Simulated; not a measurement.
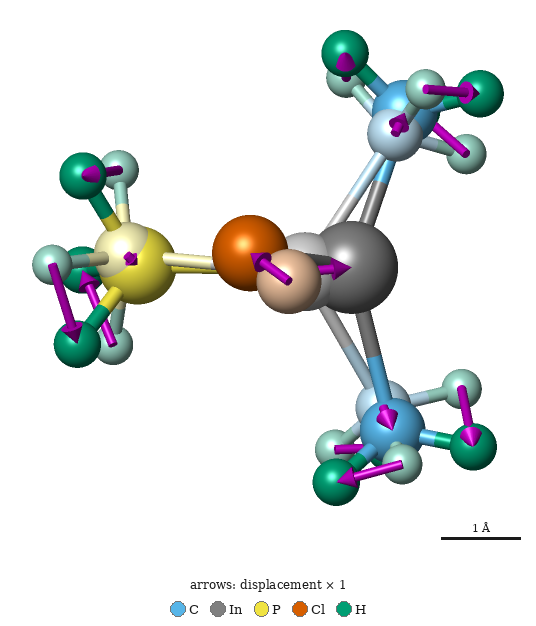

This is a relaxation of C₂H₉ClInP (coarse preliminary run). The starting structure is drawn faded, the final one solid; purple arrows show the displacements, at their true length. The two geometries are superimposed by the best rigid fit.

A ball-and-stick model, seen face on.

The start comes from a force field.

Computed with RKS PBE-D4/def2-SVP.

Input file:
```yaml
crystal:
  periodic: [false, false, false]
  atoms:
    - {symbol: C, position_ang: [-1.793500, 0.951400, 0.367100]}
    - {symbol: In, position_ang: [0.135000, 0.412200, -0.378000]}
    - {symbol: C, position_ang: [1.564300, 0.594200, 1.233500]}
    - {symbol: P, position_ang: [0.140500, -1.927200, -1.166700]}
    - {symbol: Cl, position_ang: [0.774900, 1.831000, -2.195700]}
    - {symbol: H, position_ang: [-1.760600, 1.352800, 1.406500]}
    - {symbol: H, position_ang: [-2.213100, 1.822500, -0.267800]}
    - {symbol: H, position_ang: [-2.486700, 0.141300, 0.292800]}
    - {symbol: H, position_ang: [2.365100, 1.366800, 1.018300]}
    - {symbol: H, position_ang: [1.080100, 0.907000, 2.199800]}
    - {symbol: H, position_ang: [2.078200, -0.388200, 1.430800]}
    - {symbol: H, position_ang: [-1.213100, -2.441500, -0.964400]}
    - {symbol: H, position_ang: [0.935600, -2.678200, -0.436700]}
    - {symbol: H, position_ang: [0.380400, -1.973200, -2.510900]}
basis:
  gaussian: {orbitals: def2-SVP}
hamiltonian: {xc: pbe, dispersion: d4}
relax: {f_tol: 0.03, max_steps: 200}
```

Launched with:
```bash
dft run in.yaml --threads 4 --pin off --events-out ev --progress --plain --max-ram 11315MiB
```

Question: What happened in the run?

Answer: Over 31 accepted moves (35 points after the start) the energy falls by 122.3 kJ/mol. Largest force component: 3.1 eV/Å at the start, 0.019 eV/Å at the end. The line search rejected the trial steps at points 14, 24, 27, 29 of the run, counted from 0. The forces were under the threshold at step 7 (counted from 0), but the run went on from there. H6 moves most after the best rigid fit: 1.31 Å. Largest moves by element: H 1.31 Å, Cl 0.75 Å, In 0.61 Å, C 0.41 Å, P 0.20 Å. Among the contacts that change: In2–P4 2.469 → 2.873 Å, P4–H13 1.315 → 1.429 Å, P4–H14 1.366 → 1.429 Å, In2–Cl5 2.393 → 2.450 Å. Among the angles between lasting bonds that change: P4–In2–Cl5 108.6° → 77.0°, In2–P4–H12 106.7° → 137.8°, C1–In2–C3 108.4° → 137.5°.

The run behind this (14 atoms in its input) took 72 s of wall time on 4 threads of Arm Neoverse V1. The host was shared, and the program was a development build.
